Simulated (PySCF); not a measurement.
C$_{9}$H$_{8}$ (SMILES C#C/C=C/C(C)=C/C#C)

```
atom    x (Å)    y (Å)    z (Å)
   C   4.0242  -1.8221   0.0086
   C   2.9266  -1.3787  -0.1948
   C   1.6391  -0.8635  -0.4459
   C   0.8801  -0.3002   0.4930
   C  -0.4744   0.2223   0.2347
   C  -1.5830  -0.7811   0.3268
   C  -0.6711   1.5126  -0.0534
   C  -1.9342   2.0843  -0.3054
   C  -2.9994   2.5948  -0.5250
   H   4.9830  -2.2083   0.1869
   H   1.2895  -0.9448  -1.4684
   H   1.2449  -0.2246   1.5110
   H  -2.5443  -0.3108   0.1366
   H  -1.5954  -1.2350   1.3180
   H  -1.4237  -1.5800  -0.3978
   H   0.1680   2.1956  -0.1088
   H  -3.9299   3.0395  -0.7159
```

Geometry: GFN2-xTB.

Computed with BP86/pcSseg-1, SCF density, gas phase, non-relativistic in PySCF.

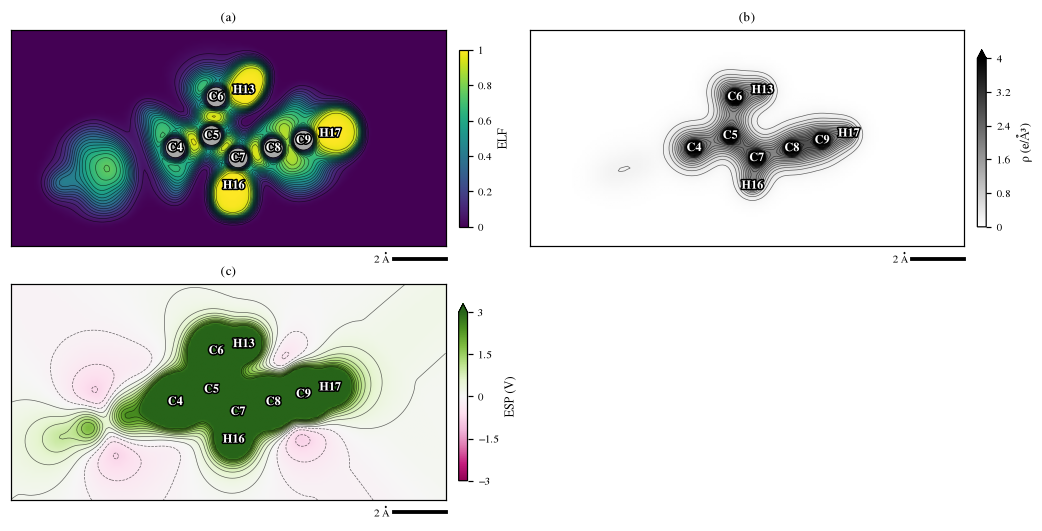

Figure 1. (a) ELF; (b) total electron density; (c) electrostatic potential on the plane of atoms C5, C7 and H16. Grey discs cover the atomic cores in the ELF map.

### What does the map show?

The section cuts through C and H sites.
C–C (1.20 Å): ρ is about 2.7 e/Å³ halfway; the ELF peaks at about 0.85 between the atoms: a multiple bond.
C–H (1.05 Å): ρ is about 2.1 e/Å³ halfway; the ELF climbs to about 1 towards the hydrogen, as it does in any bond to H: a covalent bond by its length.
C–C (1.34 Å): ρ is about 2.2 e/Å³ halfway; the ELF peaks at about 0.95 between the atoms (a multiple bond).
In this plane, outside the dense part of the molecule, the potential is most negative (−0.8 V) near C9.

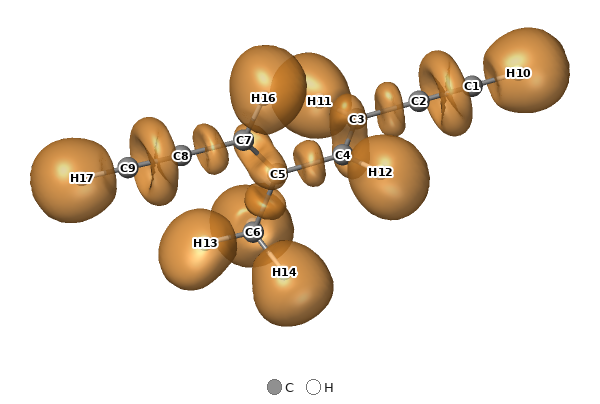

Figure 2. Isosurface of the electron localisation function at 0.8 (orange), seen at a tilt. Only the valence region is drawn (cores and ρ < 0.01 e/Å³ removed).

### Describe the localisation domains.

The ELF exceeds this value in eight regions between bonded C–C atoms (shared pairs) and eight regions around hydrogen nuclei.

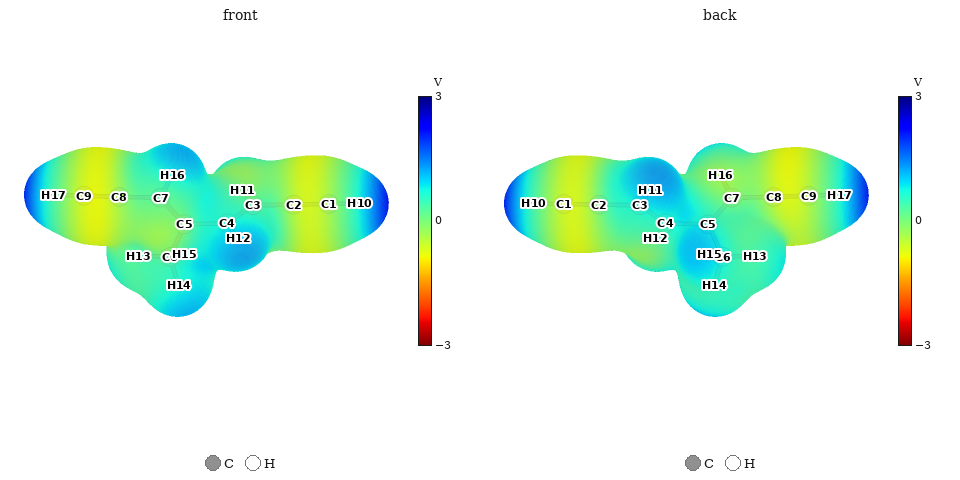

Figure 3. The electrostatic potential painted on the density surface at 0.004 e/bohr³, seen from the front and from behind; red is negative and blue positive.

### Describe the electrostatic potential map.

The most negative region (about −0.8 V) lies over C8 and C9, the most positive (about +2.0 V) over H10 and H17.

### How polar is the molecule by this calculation?

Its dipole moment is 0.71 D.

Cost: the BP86/pcSseg-1 NMR shielding run behind this (17 atoms in its input) needed 43 s of wall time on one thread of Arm Neoverse V2, with a peak memory of 0.73 GiB. The host was shared with other jobs, which can slow a run.
